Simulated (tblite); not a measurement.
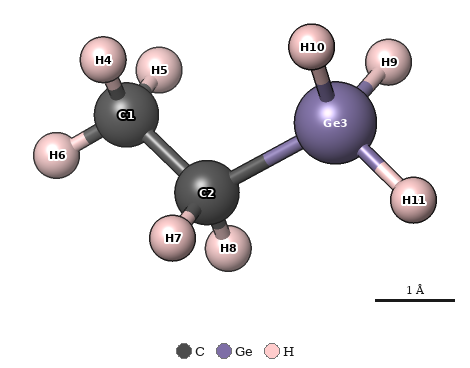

**Figure 1.** The structure (ball-and-stick view, seen at a tilt; atoms are numbered from 1 in the order of the input). Sticks mark near contacts. Bond lengths as drawn: C–C 1.52 Å, C–Ge 1.97 Å, C–H 1.09 Å and Ge–H 1.50 Å.

## Frequency calculation, with input and output: C$_{2}$H$_{8}$Ge

The run: frequency calculation of C$_{2}$H$_{8}$Ge (ethylgermane). Method and program: GFN2-xTB harmonic vibrations, gas phase (tblite 0.8.0).

The input:
```
{"job": {"kind": "ir", "xc": "GFN2-xTB", "basis": "xTB"}, "charge": 0, "multiplicity": 1}
C     -1.293334     0.624986    -0.166010
C     -0.411996    -0.616517    -0.124683
Ge     1.482514    -0.186818     0.224689
H     -1.248080     1.158223     0.782396
H     -0.962394     1.304205    -0.950161
H     -2.331411     0.358970    -0.359910
H     -0.771145    -1.297837     0.649364
H     -0.484502    -1.153214    -1.072696
H      2.046584     0.706718    -0.834100
H      1.651154     0.523480     1.530005
H      2.333459    -1.416856     0.269179
```

The first line tells a small driver script what to run in tblite; the rest is the geometry in Å.

Run on 1 CPU thread, shared host.

Run as:
```bash
OMP_NUM_THREADS=1 python <driver script> task.json out
```

The program's output:
```
mode    cm-1     km/mol
  1     119.2      0.05
  2     213.8      0.24
  3     215.7      0.31
  4     457.5     39.62
  5     487.7     61.75
  6     585.2     54.74
  7     736.3    105.21
  8     783.1    415.23
  9     860.5    104.25
 10     866.5    125.91
 11     973.1     11.54
 12    1009.9      5.65
 13    1069.0      6.50
 14    1231.6      5.59
 15    1262.4      2.28
 16    1415.8      0.88
 17    1464.3      0.46
 18    1500.8      1.89
 19    1504.3      3.33
 20    1980.1    154.26
 21    2068.6    502.72
 22    2070.7    487.78
 23    2948.1     44.29
 24    2963.6     31.37
 25    3010.4     55.29
 26    3010.7     49.16
 27    3019.8     22.91
ZPE 226.266  H(298)-E 243.786  G(298)-E 150.668 kJ/mol  S 312.32 J/(mol K)
```

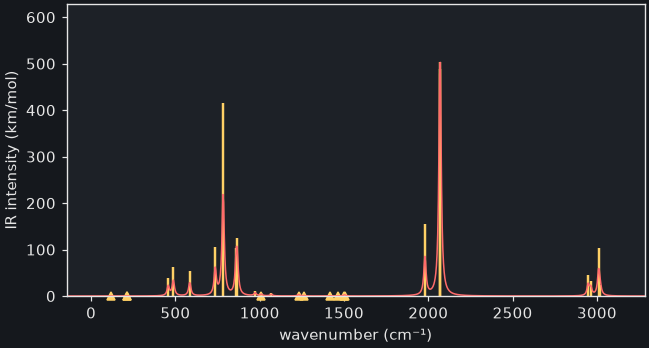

**Figure 2.** Harmonic infrared spectrum, unscaled: sticks (degenerate modes added up, dark ones marked on the axis) with a Lorentzian envelope of 16 cm⁻¹ full width, scaled to the tallest stick. 27 modes from 119 to 3020 cm⁻¹, none imaginary. The strongest line is at 2069 cm⁻¹ (503 km/mol).

Results in brief:

```csv
quantity,value
outcome,converged
total energy,−279.3851 eV
zero-point energy,54.0790 kcal/mol
peak memory,0.19 GiB
```

Run time: the GFN2-xTB harmonic vibrations run behind this (11 atoms in its input) took 0.21 s on one thread of Arm Neoverse V2. The machine was shared with other jobs.
